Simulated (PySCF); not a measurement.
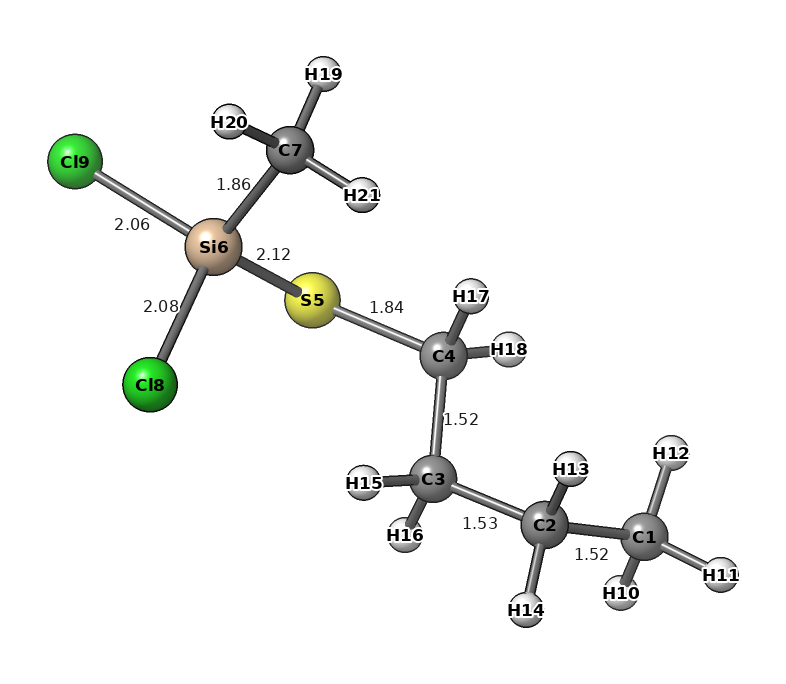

The numbers beside the sticks are distances in Å. Sticks don't show bond order. Computed geometry: PBE0-D3(BJ)/def2-SVP optimisation. No frequency run is at hand to confirm it as a minimum.

**Which of the marked bonds are single, double, triple or aromatic?**

C1–C2 single; C2–C3 single; C3–C4 single; C4–S5 single; S5–Si6 single; Si6–C7 single; Si6–Cl8 single; Si6–Cl9 single.

**Write the SMILES.**

CCCCS[Si](C)(Cl)Cl

Timing: the PBE0-D3(BJ)/def2-SVP geometry optimisation behind this (21 atoms in its input) needed 7.7 min on one thread (processor not recorded).
